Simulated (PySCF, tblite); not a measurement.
# nitrobenzene (C₆H₅NO₂): infrared bands, NMR shifts, spin-spin couplings, electronic excitations and core binding energies in gas and solvents, part 2 of 4

tblite 0.8.0 and PySCF 2.14.0. Atoms count from 0.

### 6 Spin-spin couplings: B3LYP/pcJ-1

Job settings and geometry (Å):

```
{"job": {"kind": "j", "xc": "B3LYP", "basis": "pcJ-1"}, "charge": 0, "multiplicity": 1}
O      2.836954    -1.021659    -0.596103
N      2.310423     0.010801    -0.246348
O      2.892092     1.047064    -0.016625
C      0.847798     0.004818    -0.088784
C      0.211586     1.167040     0.335140
C     -1.172647     1.150737     0.479275
C     -1.892773    -0.011466     0.199251
C     -1.233100    -1.165664    -0.225534
C      0.150692    -1.164759    -0.372676
H      0.809206     2.054608     0.543048
H     -1.692879     2.051275     0.812360
H     -2.979288    -0.017726     0.312465
H     -1.799819    -2.073132    -0.444237
H      0.703313    -2.044965    -0.701120
```

With the program's defaults for keys left out, this is: B3LYP/pcJ-1 indirect spin-spin coupling, non-relativistic, gas phase.

Log:

```text
coarse grid: 12856 points
cycle   1  E = -436.4049920252  dE =  1.909e+00  |g| = 1.234e+00  |ddm| = 3.852e+00
cycle   2  E = -435.7178306700  dE =  6.872e-01  |g| = 2.426e+00  |ddm| = 2.321e+00
cycle   3  E = -436.6653070153  dE = -9.475e-01  |g| = 1.648e-01  |ddm| = 1.575e+00
cycle   4  E = -436.6664900515  dE = -1.183e-03  |g| = 1.444e-01  |ddm| = 2.611e-01
cycle   5  E = -436.6717941423  dE = -5.304e-03  |g| = 3.431e-02  |ddm| = 1.399e-01
cycle   6  E = -436.6720740438  dE = -2.799e-04  |g| = 7.434e-03  |ddm| = 2.962e-02
cycle   7  E = -436.6720811311  dE = -7.087e-06  |g| = 5.287e-03  |ddm| = 8.294e-03
cycle   8  E = -436.6720857433  dE = -4.612e-06  |g| = 1.795e-03  |ddm| = 4.580e-03
final grid: 127520 points
cycle   9  E = -436.7634421181  dE = -1.714e-04  |g| = 8.785e-03  |ddm| = 3.092e-02
cycle  10  E = -436.7633967295  dE =  4.539e-05  |g| = 1.762e-02  |ddm| = 1.871e-02
cycle  11  E = -436.7634523868  dE = -5.566e-05  |g| = 4.638e-03  |ddm| = 1.443e-02
cycle  12  E = -436.7634562736  dE = -3.887e-06  |g| = 1.328e-03  |ddm| = 4.084e-03
cycle  13  E = -436.7634565399  dE = -2.663e-07  |g| = 5.430e-04  |ddm| = 1.152e-03
cycle  14  E = -436.7634565940  dE = -5.417e-08  |g| = 7.125e-05  |ddm| = 3.296e-04
cycle  15  E = -436.7634565951  dE = -1.109e-09  |g| = 2.550e-05  |ddm| = 8.914e-05
cycle  16  E = -436.7634565953  dE = -1.370e-10  |g| = 1.129e-05  |ddm| = 2.810e-05
converged SCF energy = -436.7634565953

Indirect spin-spin couplings (Hz)
  i      j    bonds     total        FC       PSO       DSO        SD
  0 O    9 H    4      0.407     0.197    -0.037     0.248         -
  1 N    9 H    3     -1.905    -2.030     0.204    -0.079         -
  1 N   10 H    4     -0.655    -0.656    -0.090     0.090         -
  1 N   11 H    5     -0.282    -0.290    -0.091     0.099         -
  1 N   12 H    4     -0.651    -0.651    -0.090     0.090         -
  1 N   13 H    3     -1.921    -2.049     0.208    -0.079         -
  2 O   13 H    4      0.418     0.202    -0.032     0.248         -
  3 C    9 H    2     -3.577    -2.418    -1.058    -0.101         -
  3 C   10 H    3      9.560     9.650     0.307    -0.397         -
  3 C   11 H    4     -1.830    -1.819     0.336    -0.347         -
  3 C   12 H    3      9.525     9.614     0.308    -0.398         -
  3 C   13 H    2     -3.601    -2.439    -1.063    -0.100         -
  4 C    9 H    1    177.722   176.907    -0.184     0.998         -
  4 C   10 H    2      2.372     3.627    -0.972    -0.283         -
  4 C   11 H    3      8.381     8.482     0.370    -0.471         -
  4 C   12 H    4     -1.477    -1.417     0.352    -0.412         -
  4 C   13 H    3      4.724     4.822     0.365    -0.463         -
  5 C    9 H    2      0.828     1.994    -0.860    -0.306         -
  5 C   10 H    1    171.562   170.529     0.194     0.839         -
  5 C   11 H    2      1.988     3.216    -0.901    -0.327         -
  5 C   12 H    3      8.567     8.699     0.359    -0.490         -
  5 C   13 H    4     -0.923    -0.925     0.413    -0.411         -
  6 C    9 H    3      8.399     8.510     0.355    -0.467         -
  6 C   10 H    2      1.839     3.073    -0.899    -0.335         -
  6 C   11 H    1    169.014   168.100     0.096     0.818         -
  6 C   12 H    2      1.865     3.098    -0.897    -0.336         -
  6 C   13 H    3      8.417     8.529     0.355    -0.467         -
  7 C    9 H    4     -0.931    -0.933     0.412    -0.411         -
  7 C   10 H    3      8.577     8.708     0.359    -0.490         -
  7 C   11 H    2      1.956     3.185    -0.901    -0.327         -
  7 C   12 H    1    171.591   170.559     0.193     0.840         -
  7 C   13 H    2      0.845     2.010    -0.858    -0.306         -
  8 C    9 H    3      4.735     4.833     0.365    -0.463         -
  8 C   10 H    4     -1.474    -1.414     0.352    -0.412         -
  8 C   11 H    3      8.366     8.467     0.370    -0.471         -
  8 C   12 H    2      2.351     3.608    -0.974    -0.282         -
  8 C   13 H    1    177.759   176.947    -0.189     1.001         -
  9 H   10 H    3      9.306     9.501     0.112    -0.307         -
  9 H   11 H    4      0.888     0.998     1.633    -1.744         -
  9 H   12 H    5      0.491     0.611     1.651    -1.770         -
  9 H   13 H    4      2.126     2.260     1.740    -1.874         -
 10 H   11 H    3      8.264     8.501     0.173    -0.409         -
 10 H   12 H    4      1.058     1.182     1.685    -1.809         -
 10 H   13 H    5      0.488     0.607     1.651    -1.770         -
 11 H   12 H    3      8.257     8.494     0.174    -0.411         -
 11 H   13 H    4      0.896     1.006     1.633    -1.743         -
 12 H   13 H    3      9.312     9.506     0.111    -0.304         -
```

Run time: 53 s. Hardware: 1 thread of Arm Neoverse V1, shared host; peak memory 1.2 GiB.

Couplings of 1 Hz or more, nine at most for each number of bonds, with means over like pairs (isotopes 13C, 1H, 15N, 17O):

| pair | bonds | J (Hz) | Fermi contact (Hz) | dihedral (°) |
| --- | --- | --- | --- | --- |
| C4–H9 | 1 | 177.7 | 176.9 | – |
| C5–H10 | 1 | 171.6 | 170.5 | – |
| C6–H11 | 1 | 169.0 | 168.1 | – |
| C3–H9 | 2 | -3.6 | -2.4 | – |
| C4–H10 | 2 | 2.4 | 3.6 | – |
| C5–H11 | 2 | 2.0 | 3.2 | – |
| C6–H10 | 2 | 1.9 | 3.1 | – |
| C3–H10 | 3 | 9.5 | 9.6 | 180 |
| H9–H10 | 3 | 9.3 | 9.5 | 0 |
| C5–H12 | 3 | 8.6 | 8.7 | -180 |
| C6–H9 | 3 | 8.4 | 8.5 | 180 |
| C4–H11 | 3 | 8.4 | 8.5 | -180 |
| H10–H11 | 3 | 8.3 | 8.5 | 0 |
| C4–H13 | 3 | 4.7 | 4.8 | -180 |
| N1–H9 | 3 | -1.9 | -2.0 | 0 |
| H9–H13 | 4 | 2.1 | 2.3 | – |
| C3–H11 | 4 | -1.8 | -1.8 | – |
| C4–H12 | 4 | -1.5 | -1.4 | – |
| H10–H12 | 4 | 1.1 | 1.2 | – |

The spin-dipole term was not solved, so all couplings lack that part.

The response was solved for the nuclei of H alone, so couplings that need other nuclei can be missing.

Quadrupole couplings from the field gradients of the same density:

| atom | isotope | eQq/h (MHz) | η |
| --- | --- | --- | --- |
| O2 | 17O | 14.0 | 0.55 |
| O0 | 17O | 14.0 | 0.56 |
| N1 | 14N | -1.196 | 0.41 |

Shifts (PBE0/pcSseg-1, unscaled) and these couplings together give the proton spectrum at 300 MHz below.

¹H NMR δ 8.57 (d, J = 9.3 Hz, 2H), 7.79 (t, J = 8.3 Hz, 1H), 7.65 (dd, J = 9.3, 8.3 Hz, 2H). The letters are first-order; like nuclei with unlike couplings give more lines.

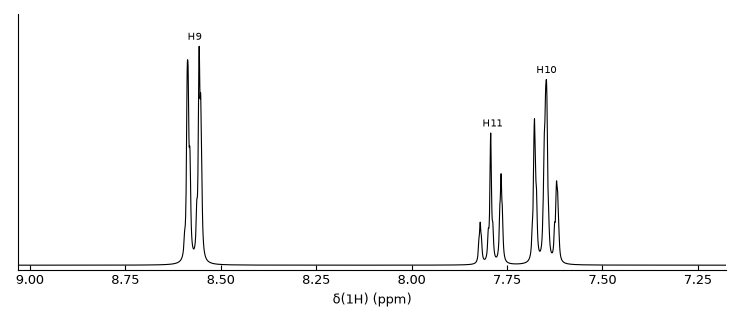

Simulated proton spectrum at 300 MHz, by exact diagonalisation of each spin system; lines 1.2 Hz wide, exchangeable protons uncoupled.

### 7 Excited states and response: wB97X-D/def2-SVPD

Settings changed since step 6:

```diff
@@ -1,2 +1,2 @@
-{"job": {"kind": "j", "xc": "B3LYP", "basis": "pcJ-1"}, "charge": 0, "multiplicity": 1}
+{"job": {"kind": "uv", "xc": "wB97X-D", "basis": "def2-SVPD", "ip": true, "dynamic": true}, "charge": 0, "multiplicity": 1}
 O      2.836954    -1.021659    -0.596103
```

With the program's defaults for keys left out, this is: TDDFT wB97X-D/def2-SVPD, vertical, gas phase, core orbitals frozen in the response.

Log:

```text
coarse grid: 12856 points
cycle   1  E = -435.9527236075  dE =  2.243e+00  |g| = 1.192e+00  |ddm| = 2.080e+01
cycle   2  E = -435.7081440765  dE =  2.446e-01  |g| = 1.765e+00  |ddm| = 5.639e+00
cycle   3  E = -436.2253733572  dE = -5.172e-01  |g| = 6.622e-02  |ddm| = 3.012e+00
cycle   4  E = -436.2260773332  dE = -7.040e-04  |g| = 4.830e-02  |ddm| = 4.020e-01
cycle   5  E = -436.2266837675  dE = -6.064e-04  |g| = 1.124e-02  |ddm| = 3.000e-01
cycle   6  E = -436.2267248549  dE = -4.109e-05  |g| = 3.353e-03  |ddm| = 7.998e-02
cycle   7  E = -436.2267291451  dE = -4.290e-06  |g| = 2.231e-03  |ddm| = 2.722e-02
final grid: 127520 points
cycle   8  E = -436.3012404400  dE = -7.624e-05  |g| = 5.003e-03  |ddm| = 2.697e-01
cycle   9  E = -436.3012345767  dE =  5.863e-06  |g| = 8.017e-03  |ddm| = 5.218e-02
cycle  10  E = -436.3012462001  dE = -1.162e-05  |g| = 8.735e-04  |ddm| = 1.425e-02
cycle  11  E = -436.3012463322  dE = -1.321e-07  |g| = 5.219e-04  |ddm| = 8.041e-03
cycle  12  E = -436.3012463896  dE = -5.733e-08  |g| = 1.666e-04  |ddm| = 1.766e-03
cycle  13  E = -436.3012463959  dE = -6.306e-09  |g| = 3.319e-05  |ddm| = 1.103e-03
cycle  14  E = -436.3012463968  dE = -9.010e-10  |g| = 2.138e-05  |ddm| = 1.963e-04
converged SCF energy = -436.3012463968

Static polarisability (au): isotropic 84.834, principal 48.533 94.969 111.000

Singlet excitations
state   eV       nm        f      main configurations
  1   4.0841    303.6   0.00004   H-2->L 0.90, H-2->L+2 0.09
  2   4.5613    271.8   0.00039   H-3->L 0.91
  3   4.8821    254.0   0.01897   H->L 0.86, H-1->L+1 0.12
  4   5.2167    237.7   0.21986   H-1->L 0.93
  5   6.2950    197.0   0.00464   H-1->L+1 0.48, H-4->L 0.27, H->L+2 0.13
  6   6.6235    187.2   0.16454   H-4->L 0.68, H-1->L+1 0.15, H->L+2 0.11
  7   6.6953    185.2   0.27918   H->L+1 0.80, H-1->L+2 0.14
  8   7.0426    176.0   0.00004   H-5->L 0.92
  9   7.6184    162.7   0.00146   H-2->L+1 0.48, H-6->L 0.43
 10   7.6955    161.1   0.01276   H-2->L+1 0.48, H-6->L 0.37

Triplet excitations (Tamm-Dancoff, eV): 3.5375 3.6144 3.8321 4.0996
Vertical ionisation energy (delta-SCF) = 10.0831 eV
Vertical electron affinity (delta-SCF) = 0.7197 eV
```

It took 3.6 min on 1 thread of Arm Neoverse V1, shared host; peak memory 1.4 GiB.

The orbitals next to the gap, with their largest atomic shares:

| orbital | eV | atoms |
| --- | --- | --- |
| HOMO−3 | -11.17 | O2 35 %, O0 35 %, N1 14 % |
| HOMO−2 | -10.78 | O0 44 %, O2 44 %, N1 5 % |
| HOMO−1 | -10.06 | C6 25 %, C3 24 %, C7 11 % |
| HOMO | -9.94 | C8 20 %, C4 20 %, C5 20 % |
| LUMO | -0.90 | N1 24 %, O2 19 %, O0 19 % |
| LUMO+1 | 0.72 | C5 19 %, C7 19 %, C4 18 % |
| LUMO+2 | 1.60 | C6 16 %, N1 16 %, C3 13 % |

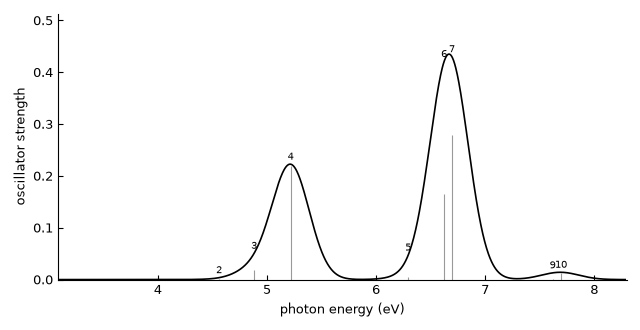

Absorption spectrum from the 10 singlet states computed; above the last one it falls off for lack of states. Lines are broadened to a width of 0.40 eV (Gaussian).

Further results of this job:

| property | computed |
| --- | --- |
| dipole moment (D) | 4.65 |
| polarisability (Å³) | 12.57 |
| HOMO–LUMO gap (eV) | 9.04 |
| −ε(HOMO) (eV) | 9.94 |
| C6 with itself (au) | 2753 |

### 8 Nuclear shieldings: KT3/pcSseg-1

Settings changed since step 7:

```diff
@@ -1,2 +1,2 @@
-{"job": {"kind": "uv", "xc": "wB97X-D", "basis": "def2-SVPD", "ip": true, "dynamic": true}, "charge": 0, "multiplicity": 1}
+{"job": {"kind": "nmr", "xc": "KT3", "basis": "pcSseg-1", "pop": false}, "charge": 0, "multiplicity": 1}
 O      2.836954    -1.021659    -0.596103
```

Level: GIAO KT3/pcSseg-1 NMR shielding, non-relativistic, gas phase.

Log:

```text
coarse grid: 12856 points
cycle   1  E = -442.9604195829  dE =  1.774e+00  |g| = 1.253e+00  |ddm| = 3.992e+00
cycle   2  E = -441.8973441439  dE =  1.063e+00  |g| = 2.750e+00  |ddm| = 3.121e+00
cycle   3  E = -443.2271023363  dE = -1.330e+00  |g| = 2.869e-01  |ddm| = 2.398e+00
cycle   4  E = -443.2334422778  dE = -6.340e-03  |g| = 2.397e-01  |ddm| = 5.712e-01
cycle   5  E = -443.2486639852  dE = -1.522e-02  |g| = 7.594e-02  |ddm| = 2.931e-01
cycle   6  E = -443.2501373432  dE = -1.473e-03  |g| = 2.270e-02  |ddm| = 8.498e-02
cycle   7  E = -443.2501707357  dE = -3.339e-05  |g| = 1.940e-02  |ddm| = 2.938e-02
cycle   8  E = -443.2502466164  dE = -7.588e-05  |g| = 3.675e-03  |ddm| = 1.607e-02
cycle   9  E = -443.2502497629  dE = -3.147e-06  |g| = 5.940e-04  |ddm| = 4.573e-03
final grid: 127520 points
cycle  10  E = -443.3095280601  dE = -2.891e-04  |g| = 1.678e-02  |ddm| = 1.300e-01
cycle  11  E = -443.3094166734  dE =  1.114e-04  |g| = 2.976e-02  |ddm| = 4.284e-02
cycle  12  E = -443.3095682151  dE = -1.515e-04  |g| = 6.223e-03  |ddm| = 2.915e-02
cycle  13  E = -443.3095752077  dE = -6.993e-06  |g| = 2.174e-03  |ddm| = 6.008e-03
cycle  14  E = -443.3095761431  dE = -9.354e-07  |g| = 9.103e-04  |ddm| = 2.258e-03
cycle  15  E = -443.3095762856  dE = -1.425e-07  |g| = 3.738e-04  |ddm| = 1.097e-03
cycle  16  E = -443.3095763248  dE = -3.927e-08  |g| = 7.483e-05  |ddm| = 3.996e-04
cycle  17  E = -443.3095763259  dE = -1.085e-09  |g| = 3.801e-05  |ddm| = 1.000e-04
cycle  18  E = -443.3095763263  dE = -4.098e-10  |g| = 3.560e-06  |ddm| = 4.494e-05
converged SCF energy = -443.3095763263

GIAO shielding tensors (ppm)
atom      isotropic    diamagn.    paramagn.     s11        s22        s33       span
  0 O     -237.865     398.915    -636.780   -548.894   -364.785    200.083    748.977
  1 N      -93.020     311.048    -404.069   -217.323   -108.054     46.316    263.639
  2 O     -238.103     398.884    -636.987   -549.900   -364.804    200.396    750.296
  3 C       41.272     254.938    -213.666    -30.479     44.234    110.060    140.539
  4 C       64.701     252.518    -187.818    -19.778     38.912    174.968    194.746
  5 C       59.917     253.137    -193.221    -36.654     46.646    169.758    206.412
  6 C       54.963     252.556    -197.593    -47.994     41.771    171.113    219.107
  7 C       59.902     253.143    -193.241    -36.693     46.647    169.752    206.445
  8 C       64.534     252.553    -188.019    -20.155     38.843    174.914    195.069
  9 H       23.170      30.630      -7.460     19.336     23.871     26.303      6.967
 10 H       24.007      30.186      -6.179     20.650     24.786     26.584      5.934
 11 H       23.910      29.902      -5.992     20.940     24.165     26.626      5.686
 12 H       24.006      30.194      -6.188     20.651     24.781     26.586      5.935
 13 H       23.146      30.656      -7.510     19.295     23.834     26.309      7.015
```

It took 34 s on 1 thread of Arm Neoverse V1, shared host; peak memory 1.1 GiB.

This run: δ C3 141.0, C6 127.3, C5 122.4, C4 117.7, H9 8.16, H11 7.41 ppm (means over like atoms).

[end of part 2 of 4]
